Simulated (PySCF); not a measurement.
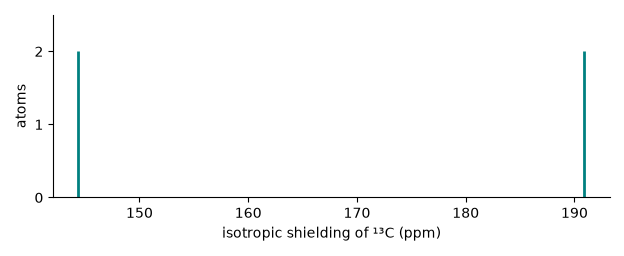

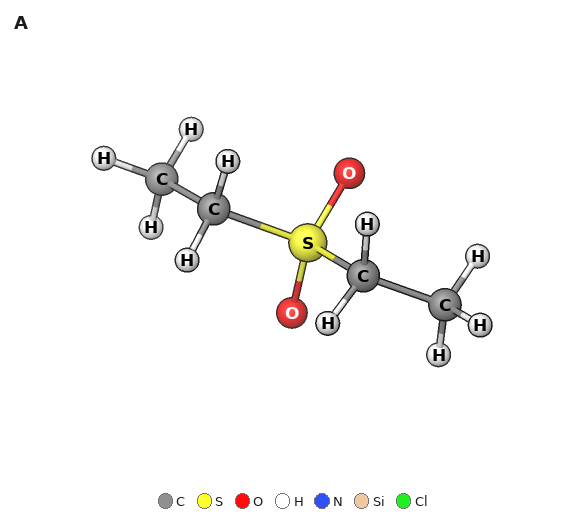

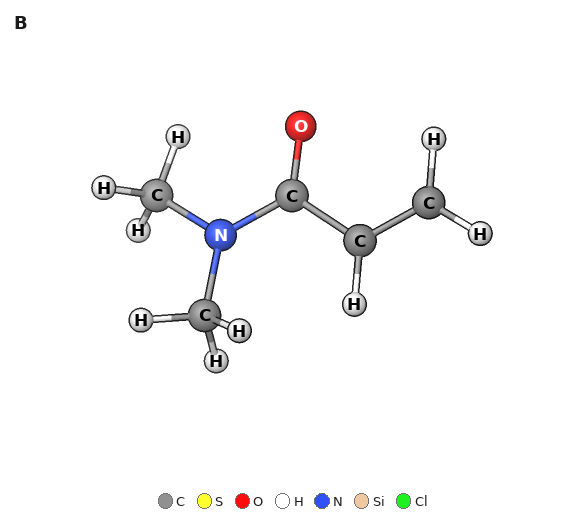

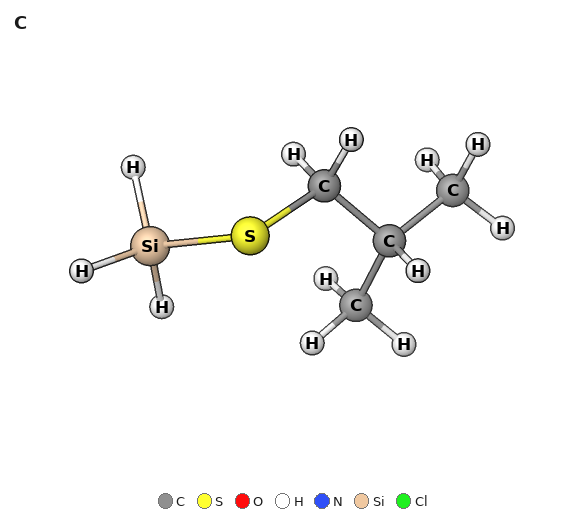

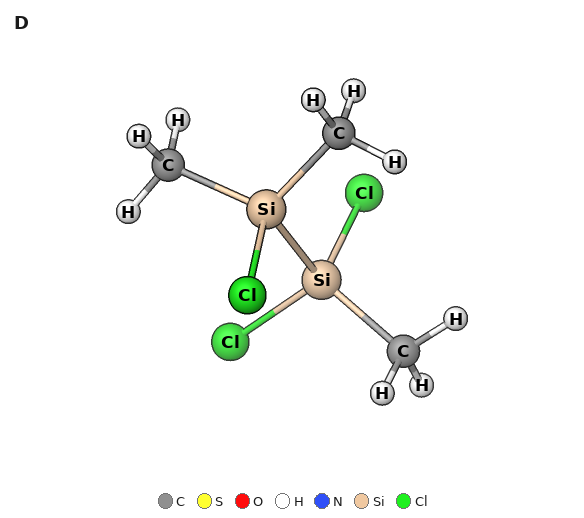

The sticks are computed shieldings of one of the molecules, for one fixed geometry (PBE0-D3(BJ)/def2-SVP) with near-equal lines merged to their mean. Low shielding means a high chemical shift. Method: GIAO PBE0/cc-pVDZ NMR shielding, non-relativistic, gas phase (PySCF 2.14.0).

Question: Match the spectrum to a structure.

Answer: A, `CCS(=O)(=O)CC`. Its 4 C atoms give lines at 144.4 (2 atoms), 190.9 (2 atoms) ppm.

Run times: 4 timed runs behind this (PBE0/cc-pVDZ NMR shielding; inputs of 16 to 18 atoms) took 15 to 33 s of wall time each, on one thread (processor not recorded).
